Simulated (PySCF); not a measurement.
**PbCl (charge +1): density, localisation and related maps**

```xyz
2

Pb    0.0000    0.0000   -0.3459
Cl    0.0000    0.0000    2.0571
```

Core potentials replace the inner electrons of Pb.

Level of theory: PySCF 2.14.0, PBE0/def2-SVPD, non-relativistic Hamiltonian with scalar-relativistic core potentials where named, at a bond length of 2.403 Å.

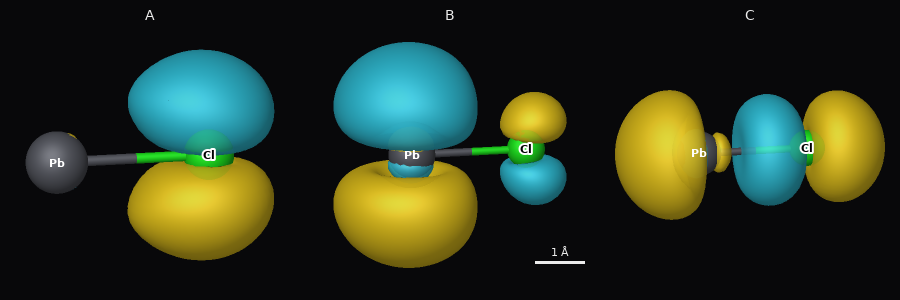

Figure 1. Three frontier orbitals, each drawn at the value that holds 80 % of its norm (yellow and cyan are the two phases), in no order; of a degenerate pair one member is drawn.

> Label each orbital by symmetry, say whether it is occupied, and order them by energy.

Orbital C: σ, occupied, −14.94 eV; shared between the atoms (Pb 35 %, Cl 65 %).
Orbital A: π, occupied, −14.53 eV; mainly on Cl (95 %).
Orbital B: π, empty, −8.94 eV; mainly on Pb (95 %).

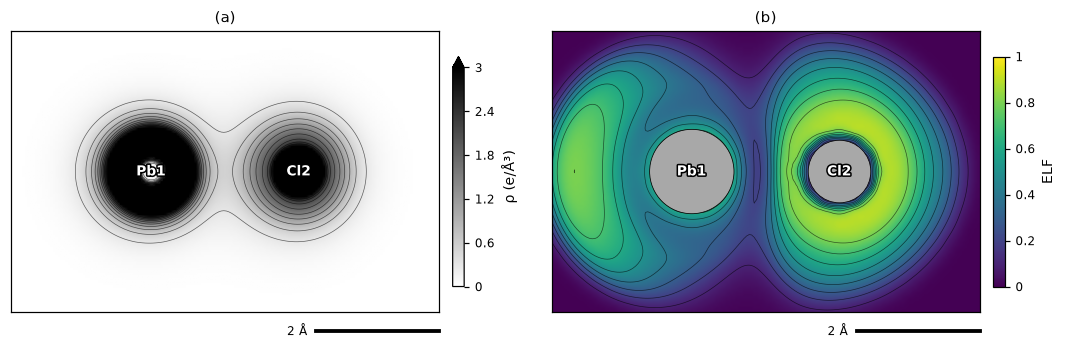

Figure 2. (a) electron density; (b) ELF on a plane that holds the molecular axis. Grey discs cover the atomic cores in the ELF map.

> Describe what can be read from this map.

- Atoms in the plane: Pb and Cl.
- Pb–Cl (2.40 Å): ρ at the midpoint is about 0.53 e/Å³; the ELF peaks at about 0.80 in the valence shell of Cl, 0.8 Å from its nucleus, and drops to about 0.20 between the two atoms.
- The ELF also peaks beside Cl2, away from the bonds: lone-pair regions.

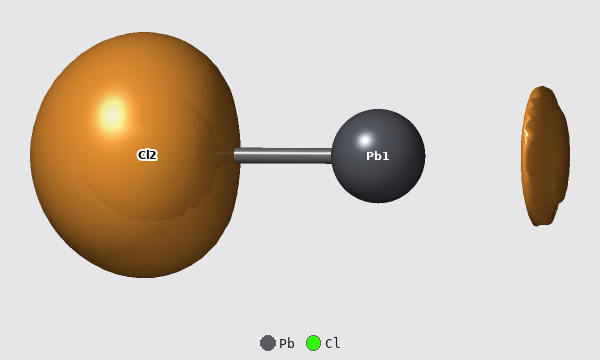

Figure 3. Isosurface of the ELF at 0.75 (orange), seen from one side. Only the valence region is drawn (cores and ρ < 0.01 e/Å³ removed).

> Describe the localisation domains.

At this value the surface marks out one lobe on Pb, pointing away from the bonds (lone pairs) and one region wrapped around Cl (its valence shell).
